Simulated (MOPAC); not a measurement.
**Frequency calculation of GeHSF3 (part 1 of 2)**

System: GeHSF3, SMILES [F][Ge]([F])([F])[SH].
Method: PM6-D3, closed shell, dispersion D3 (MOPAC 23.2.5).

The geometry was optimised with PM6-D3.

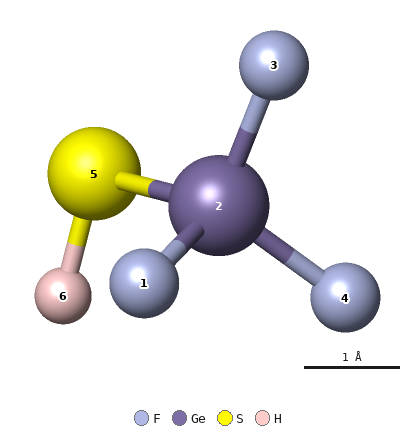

The input geometry (ball-and-stick view, seen at a tilt; atoms are numbered from 1 in the order of the input). Sticks mark near contacts. Bond lengths as drawn: F–Ge 1.70 Å, Ge–S 2.15 Å and H–S 1.36 Å.

### Input (f3gehs.mop)
```
FORCE THERMO PM6-D3 THREADS=1 AUX(PRECISION=6)
job F3GeHS

F     -0.774528 +1    -1.040148 +1     1.263115 +1
Ge     0.268059 +1    -0.404878 +1     0.081212 +1
F      1.859459 +1    -0.810796 +1     0.501850 +1
F     -0.124827 +1    -1.212783 +1    -1.361149 +1
S      0.064295 +1     1.731424 +1    -0.109063 +1
H     -1.253067 +1     1.811424 +1    -0.440663 +1
```

Launched with:
```bash
mopac f3gehs.mop
```

### What the program printed
```
MOPAC v23.2.5
PM6-D3 CALCULATION RESULTS

 *  PM6-D3     - CORRECT DISPERSION USING D3 METHOD
 *  FORCE      - FORCE CALCULATION SPECIFIED
 *  THREADS=1  - MULTI-THREADING NOT USED
 *  AUX        - OUTPUT AUXILIARY INFORMATION
 *  THERMO     - THERMODYNAMIC QUANTITIES TO BE CALCULATED
FORCE THERMO PM6-D3 THREADS=1 AUX(PRECISION=6)
 job F3GeHS

   ATOM   CHEMICAL          X               Y               Z
  NUMBER   SYMBOL      (ANGSTROMS)     (ANGSTROMS)     (ANGSTROMS)

     1       F         -0.77452800  *  -1.04014800  *   1.26311500  *
     2      Ge          0.26805900  *  -0.40487800  *   0.08121200  *
     3       F          1.85945900  *  -0.81079600  *   0.50185000  *
     4       F         -0.12482700  *  -1.21278300  *  -1.36114900  *
     5       S          0.06429500  *   1.73142400  *  -0.10906300  *
     6       H         -1.25306700  *   1.81142400  *  -0.44066300  *

          CARTESIAN COORDINATES

    NO.       ATOM           X           Y           Z

     1         F         -0.7745     -1.0401      1.2631
     2        Ge          0.2681     -0.4049      0.0812
     3         F          1.8595     -0.8108      0.5019
     4         F         -0.1248     -1.2128     -1.3611
     5         S          0.0643      1.7314     -0.1091
     6         H         -1.2531      1.8114     -0.4407

           Empirical Formula: H F3 Ge S  =     6 atoms

      MOLECULAR POINT GROUP   :   Cs

      RHF CALCULATION, NO. OF DOUBLY OCCUPIED LEVELS = 16

          HEAT OF FORMATION =    -225.700082 KCALS/MOLE

          CARTESIAN COORDINATE DERIVATIVES

   NUMBER  ATOM         X            Y            Z

     1       F      0.003808    -0.003509    -0.002620
     2      Ge      0.006137     0.001569     0.000011
     3       F     -0.000295     0.001289    -0.001905
     4       F     -0.004059    -0.001208     0.009501
     5       S     -0.006520     0.001120    -0.005147
     6       H      0.000928     0.000738     0.000160

 DIPOLE           X         Y         Z       TOTAL
 POINT-CHG.     0.198    -2.061    -1.287     2.438
 HYBRID         0.282     0.141    -0.345     0.468
 SUM            0.479    -1.919    -1.633     2.565

          GRADIENT NORM =   0.01610

          TIME FOR SCF CALCULATION =    0.02

          TIME FOR DERIVATIVES     =    0.00

          MOLECULAR WEIGHT =  162.65

          ROTATIONAL CONSTANTS IN CM(-1)

          A =    0.11698156   B =    0.07075211   C =    0.06938860

           PRINCIPAL MOMENTS OF INERTIA IN UNITS OF 10**(-40)*GRAM-CM**2

          A =      239.2920   B =      395.6455   C =      403.4200

          ORIENTATION OF MOLECULE IN FORCE CALCULATION

    NO.       ATOM         X         Y         Z

     1          F      -1.7771    0.1177    0.1716
     2         Ge      -0.0779    0.1177    0.1716
     3          F       0.4542    1.7274    0.1716
     4          F       0.3822   -0.5960    1.6434
     5          S       0.7281   -0.9386   -1.5243
     6          H       0.1804   -2.1668   -1.3160

    FIRST DERIVATIVES WILL BE USED IN THE CALCULATION OF SECOND DERIVATIVES

          ESTIMATED TIME TO COMPLETE CALCULATION =        0.56 SECONDS

    FOR POINT-GROUP Cs   THERE ARE   2 UNIQUE SYMMETRY FUNCTIONS.

 STEP:   1 TIME =     0.01 SECS, INTEGRAL =      0.01 TIME LEFT: 172799.98
 STEP:   2 TIME =     0.01 SECS, INTEGRAL =      0.02 TIME LEFT: 172799.97
 STEP:   3 TIME =     0.01 SECS, INTEGRAL =      0.02 TIME LEFT: 172799.96
 STEP:   4 TIME =     0.01 SECS, INTEGRAL =      0.03 TIME LEFT: 172799.95
 STEP:   5 TIME =     0.01 SECS, INTEGRAL =      0.04 TIME LEFT: 172799.95
 STEP:   6 TIME =     0.01 SECS, INTEGRAL =      0.05 TIME LEFT: 172799.94
 STEP:   7 TIME =     0.01 SECS, INTEGRAL =      0.05 TIME LEFT: 172799.93
 STEP:   8 TIME =     0.01 SECS, INTEGRAL =      0.06 TIME LEFT: 172799.92
 STEP:   9 TIME =     0.01 SECS, INTEGRAL =      0.07 TIME LEFT: 172799.91
 STEP:  10                       INTEGRAL =      0.07 TIME LEFT: 172799.91
 STEP:  11                       INTEGRAL =      0.07 TIME LEFT: 172799.91
 STEP:  12                       INTEGRAL =      0.07 TIME LEFT: 172799.91
 STEP:  13 TIME =     0.01 SECS, INTEGRAL =      0.08 TIME LEFT: 172799.91
 STEP:  14 TIME =     0.01 SECS, INTEGRAL =      0.09 TIME LEFT: 172799.90
 STEP:  15 TIME =     0.01 SECS, INTEGRAL =      0.09 TIME LEFT: 172799.89
 STEP:  16 TIME =     0.01 SECS, INTEGRAL =      0.10 TIME LEFT: 172799.88
 STEP:  17 TIME =     0.01 SECS, INTEGRAL =      0.11 TIME LEFT: 172799.88
 STEP:  18 TIME =     0.01 SECS, INTEGRAL =      0.12 TIME LEFT: 172799.87

(To convert to Hartree/Bohr^2, multiply by (10^(-21) x N x a0^2)/(4.184 x 627.51) =  0.0642)

           FORCE MATRIX IN MILLIDYNES/ANGSTROM

                  F  1      Ge  2       F  3       F  4       S  5       H  6
 ------------------------------------------------------------------------------
     F    1   3.933876
    Ge    2   3.699343   8.759714
     F    3   0.157774   3.761790   4.021577
     F    4   0.155112   3.698836   0.157819   3.933876
     S    5   0.161444   2.463028   0.142220   0.161402   5.148718
     H    6   0.021853   0.274861   0.042062   0.021804   3.966268   4.019865

          HEAT OF FORMATION =    -225.700082 KCALS/MOLE

          ZERO POINT ENERGY       9.463 KCAL/MOL

           NORMAL COORDINATE ANALYSIS (Total motion = 1 Angstrom)

   Root No.       1         2         3         4         5         6         7         8

                 1 A"      1 A'      2 A"      2 A'      3 A"      3 A'      4 A'      5 A'

                  18.3     112.7     124.2     172.7     178.5     194.4     447.8     634.4

           1   -0.0042    0.0290   -0.0358   -0.0470   -0.0761    0.0382    0.0717    0.2616
           2    0.0525   -0.0307    0.0906    0.2339   -0.1316    0.1058    0.0059   -0.0001
           3    0.0307   -0.1267    0.1221   -0.1678    0.0500    0.1990    0.0055    0.0003
           4   -0.0073    0.0313   -0.0363   -0.0475   -0.0771    0.0394    0.0490   -0.0333
           5    0.0024    0.0536    0.0120   -0.0880    0.0255   -0.0467   -0.0687    0.0357
           6   -0.0050   -0.0200   -0.0248    0.0269   -0.0525   -0.0805   -0.1052    0.0663
           7   -0.0146   -0.1099   -0.0363   -0.0675    0.2276   -0.1233   -0.0283   -0.0745
           8    0.0048    0.0966    0.0120   -0.0796   -0.0753    0.0094   -0.0686   -0.2223
           9   -0.0099    0.2082   -0.0247    0.0604    0.1551    0.1855    0.0083    0.0015
          10    0.0034    0.0889    0.0579    0.2564    0.0780   -0.1382   -0.0217   -0.0712
          11   -0.0522   -0.0505   -0.0979    0.1335    0.1310    0.1641    0.0368    0.1100
          12   -0.0313   -0.0859   -0.1070    0.0389   -0.0487    0.0789   -0.0581   -0.2264
          13    0.0046   -0.0708    0.1024    0.0208    0.0321    0.0419   -0.1199    0.0048
          14   -0.0015   -0.1283   -0.0339    0.0292   -0.0106   -0.0580    0.1661   -0.0126
          15    0.0031    0.0416    0.0698   -0.0163    0.0219   -0.0897    0.2566   -0.0133
          16    0.6735   -0.1567   -0.3731    0.0826    0.2053    0.0369   -0.1222    0.0626
          17   -0.2229   -0.0661    0.1235   -0.0142   -0.0679   -0.0545    0.1502   -0.0499
          18    0.4588    0.1980   -0.2542   -0.1281    0.1398   -0.0807    0.2522   -0.1163

   Root No.       9        10        11        12

                 4 A"      6 A'      7 A'      8 A'

                 673.8     680.6     744.6    2637.3

           1    0.3955    0.1367    0.0148   -0.0000
           2   -0.0026   -0.0020    0.0024   -0.0001
           3   -0.0024   -0.0012    0.0000    0.0000
           4   -0.1304   -0.0498   -0.0089    0.0002
           5    0.0432   -0.0906   -0.0131   -0.0002
           6   -0.0888    0.0290    0.0067   -0.0003
           7   -0.0001    0.0984    0.0054   -0.0001
           8    0.0000    0.3031    0.0104   -0.0000
           9   -0.0001    0.0028   -0.0028    0.0001
          10    0.1062   -0.0368   -0.0030   -0.0001
          11   -0.1634    0.0555    0.0083   -0.0001
          12    0.3442   -0.1194   -0.0121   -0.0000
          13   -0.0008   -0.0088    0.0226   -0.0123
          14    0.0002   -0.0029    0.0072   -0.0270
          15   -0.0005    0.0115   -0.0297    0.0050
          16   -0.0352    0.1272   -0.4035    0.3834
          17    0.0116   -0.1005    0.3131    0.8797
          18   -0.0239   -0.2355    0.7445   -0.1355

           MASS-WEIGHTED COORDINATE ANALYSIS (NORMAL COORDINATES)

   Root No.       1         2         3         4         5         6         7         8

                 1 A"      1 A'      2 A"      2 A'      3 A"      3 A'      4 A'      5 A'

                  18.3     112.7     124.2     172.7     178.5     194.4     447.8     634.4

           1   -0.0197    0.0726   -0.1142   -0.0981   -0.1820    0.0822    0.1372    0.5585
           2    0.2446   -0.0769    0.2890    0.4882   -0.3149    0.2276    0.0114   -0.0001
           3    0.1431   -0.3172    0.3894   -0.3502    0.1196    0.4281    0.0106    0.0006
           4   -0.0668    0.1535   -0.2266   -0.1937   -0.3606    0.1657    0.1833   -0.1392
           5    0.0221    0.2622    0.0750   -0.3591    0.1193   -0.1964   -0.2571    0.1488
           6   -0.0455   -0.0979   -0.1544    0.1099   -0.2456   -0.3387   -0.3939    0.2766
           7   -0.0681   -0.2751   -0.1157   -0.1409    0.5444   -0.2652   -0.0542   -0.1590
           8    0.0225    0.2420    0.0383   -0.1662   -0.1802    0.0201   -0.1313   -0.4746
           9   -0.0464    0.5214   -0.0788    0.1260    0.3709    0.3992    0.0160    0.0031
          10    0.0157    0.2226    0.1847    0.5351    0.1867   -0.2972   -0.0415   -0.1519
          11   -0.2432   -0.1265   -0.3124    0.2787    0.3133    0.3531    0.0704    0.2348
          12   -0.1458   -0.2150   -0.3415    0.0812   -0.1164    0.1697   -0.1112   -0.4834
          13    0.0277   -0.2304    0.4244    0.0565    0.0998    0.1171   -0.2981    0.0134
          14   -0.0092   -0.4175   -0.1404    0.0792   -0.0329   -0.1622    0.4132   -0.0348
          15    0.0189    0.1355    0.2891   -0.0442    0.0679   -0.2507    0.6382   -0.0368
          16    0.7233   -0.0904   -0.2741    0.0397    0.1131    0.0183   -0.0539    0.0308
          17   -0.2394   -0.0381    0.0907   -0.0068   -0.0374   -0.0270    0.0662   -0.0245
          18    0.4927    0.1142   -0.1868   -0.0616    0.0770   -0.0400    0.1112   -0.0572

   Root No.       9        10        11        12

                 4 A"      6 A'      7 A'      8 A'

                 673.8     680.6     744.6    2637.3

           1    0.6138    0.3154    0.0679   -0.0001
           2   -0.0040   -0.0046    0.0112   -0.0005
           3   -0.0038   -0.0027    0.0000    0.0001
           4   -0.3956   -0.2245   -0.0797    0.0014
           5    0.1310   -0.4090   -0.1173   -0.0020
           6   -0.2695    0.1309    0.0600   -0.0030
           7   -0.0002    0.2271    0.0246   -0.0003
           8    0.0001    0.6996    0.0475   -0.0000
           9   -0.0002    0.0065   -0.0130    0.0005
          10    0.1648   -0.0849   -0.0137   -0.0003
          11   -0.2536    0.1280    0.0382   -0.0004
          12    0.5341   -0.2756   -0.0555   -0.0000
          13   -0.0016   -0.0264    0.1350   -0.0706
          14    0.0004   -0.0086    0.0432   -0.1549
          15   -0.0011    0.0345   -0.1773    0.0284
          16   -0.0126    0.0676   -0.4269    0.3897
          17    0.0042   -0.0534    0.3312    0.8941
          18   -0.0085   -0.1252    0.7876   -0.1377

          DESCRIPTION OF VIBRATIONS

 VIBRATION          1    1A"         ATOM PAIR     ENERGY CONTRIBUTION    RADIAL
 FREQUENCY            18.32         S 5 -- H 6         +32.9% (262.1%)      0.0%
 TRANSITION DIPOLE   0.3183         F 1 -- Ge2         +21.5% (212.2%)      2.5%
 TRAVEL (Ang.)       0.0000         Ge2 -- F 4         +21.5% (212.2%)      2.5%
 REDUCED MASS        0.9348         Ge2 -- S 5         +12.3% (160.6%)      0.0%
 EFFECTIVE MASS    137.2097         Ge2 -- F 3         +11.7% (156.2%)      0.0%
 FORCE CONSTANT      0.0002

 VIBRATION          2    1A'         ATOM PAIR     ENERGY CONTRIBUTION    RADIAL
 FREQUENCY           112.66         Ge2 -- S 5         +64.8% (234.8%)      0.0%
 TRANSITION DIPOLE   0.6905         F 1 -- Ge2         +11.3% ( 98.0%)      3.9%
 TRAVEL (Ang.)       0.3083         Ge2 -- F 4         +11.3% ( 98.0%)      3.8%
 REDUCED MASS        6.2979         Ge2 -- F 3         +10.7% ( 95.4%)      4.2%
 EFFECTIVE MASS    144.2289
 FORCE CONSTANT      0.0471

 VIBRATION          3    2A"         ATOM PAIR     ENERGY CONTRIBUTION    RADIAL
 FREQUENCY           124.20         Ge2 -- S 5         +29.4% ( 88.8%)      0.0%
 TRANSITION DIPOLE   0.8003         Ge2 -- F 3         +22.3% ( 77.3%)      0.0%
 TRAVEL (Ang.)       0.3167         Ge2 -- F 4         +21.0% ( 75.0%)      3.5%
 REDUCED MASS        5.4127         F 1 -- Ge2         +21.0% ( 75.0%)      3.6%
 EFFECTIVE MASS     32.5493
 FORCE CONSTANT      0.0492

 VIBRATION          4    2A'         ATOM PAIR     ENERGY CONTRIBUTION    RADIAL
 FREQUENCY           172.65         Ge2 -- F 4         +30.3% ( 98.4%)      1.0%
 TRANSITION DIPOLE   1.7985         F 1 -- Ge2         +30.3% ( 98.4%)      1.0%
 TRAVEL (Ang.)       0.2265         Ge2 -- S 5         +27.5% ( 93.7%)      0.0%
 REDUCED MASS        7.6142         Ge2 -- F 3         +10.4% ( 57.8%)     99.1%
 EFFECTIVE MASS     42.9931
 FORCE CONSTANT      0.1337

 VIBRATION          5    3A"         ATOM PAIR     ENERGY CONTRIBUTION    RADIAL
 FREQUENCY           178.51         Ge2 -- F 3         +38.8% (108.0%)      0.0%
 TRANSITION DIPOLE   1.4714         Ge2 -- S 5         +26.0% ( 88.5%)      0.0%
 TRAVEL (Ang.)       0.2173         Ge2 -- F 4         +17.6% ( 72.7%)      9.0%
 REDUCED MASS        7.9964         F 1 -- Ge2         +17.6% ( 72.7%)      9.0%
 EFFECTIVE MASS     39.5796
 FORCE CONSTANT      0.1501

 VIBRATION          6    3A'         ATOM PAIR     ENERGY CONTRIBUTION    RADIAL
 FREQUENCY           194.40         Ge2 -- F 3         +24.7% ( 81.0%)      0.6%
 TRANSITION DIPOLE   2.8521         Ge2 -- F 4         +24.0% ( 79.8%)      0.9%
 TRAVEL (Ang.)       0.2417         F 1 -- Ge2         +24.0% ( 79.8%)      0.9%
 REDUCED MASS        5.9387         S 5 -- H 6         +15.1% ( 63.3%)      3.5%
 EFFECTIVE MASS     34.1335         Ge2 -- S 5         +12.2% ( 56.9%)     96.3%
 FORCE CONSTANT      0.1322
```

The MOPAC run behind this (6 atoms in its input) took 0.18 s of wall time on one thread of Arm Neoverse N1. The host was shared with other jobs, which can slow a run.
